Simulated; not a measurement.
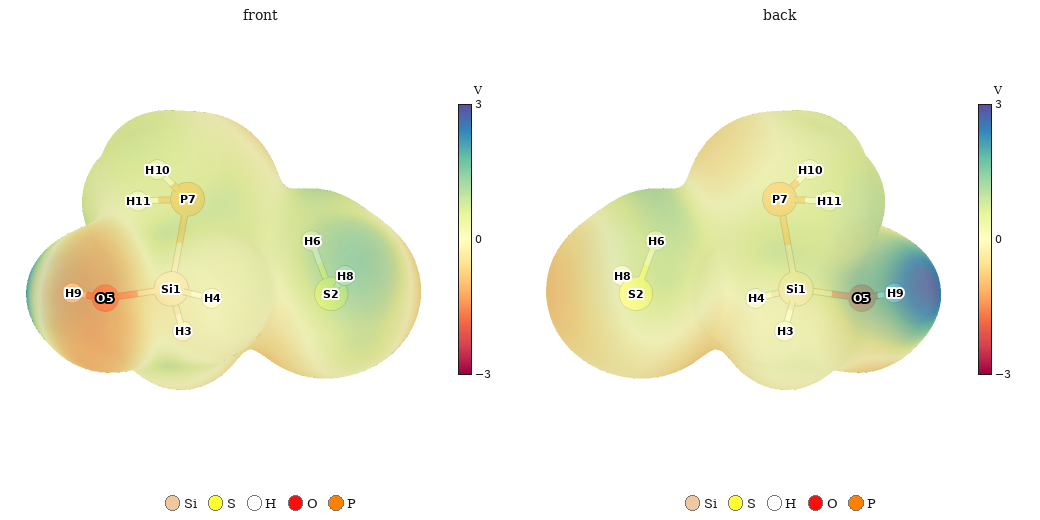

Figure. H₅OPSi···H₂S. The molecular electrostatic potential painted on the density surface at 0.002 e/bohr³, seen from the front and from behind; the colour scale runs from red (negative) to blue (positive).

The product side of a reaction path; geometry: PBE0-D4/def2-TZVP.

Level of theory: RKS PBE0-D4/def2-TZVPP.

The calculation's input:

```
crystal:
  periodic: [false, false, false]
  atoms:
    - {symbol: Si, position_ang: [-0.915235, 0.298363, -0.177232]}
    - {symbol: S, position_ang: [0.900407, -2.741212, 1.217100]}
    - {symbol: H, position_ang: [-1.186262, -0.938931, -0.955421]}
    - {symbol: H, position_ang: [-1.143773, 0.081294, 1.268271]}
    - {symbol: O, position_ang: [-1.957421, 1.508120, -0.594376]}
    - {symbol: H, position_ang: [1.851120, -1.920468, 0.741991]}
    - {symbol: P, position_ang: [1.264930, 0.787244, -0.499038]}
    - {symbol: H, position_ang: [0.905193, -2.139652, 2.416080]}
    - {symbol: H, position_ang: [-1.946910, 1.809143, -1.503799]}
    - {symbol: H, position_ang: [1.139207, 2.127384, -0.046011]}
    - {symbol: H, position_ang: [1.088643, 1.128717, -1.867464]}
basis:
  gaussian: {orbitals: def2-TZVPP}
hamiltonian: {xc: pbe0, dispersion: d4}
output: {orbitals: {seedname: orbitals}}
```

Run with:

```sh
dft run in.yaml --threads 4 --pin off --events-out ev --progress --plain --max-ram 9574MiB
```

Where is the surface potential most negative and most positive?

The most negative region (about −1.3 V, or −30 kcal/mol for a unit charge) lies over O5, the most positive (about +2.7 V, or +62 kcal/mol for a unit charge) over H9. O5 is a likely acceptor of a hydrogen bond.

Cost: the PBE0-D4/def2-TZVPP run behind this (11 atoms in its input) took 3 s of wall time on 4 threads of Arm Neoverse V2. The host was shared with other jobs. The program was a development build.
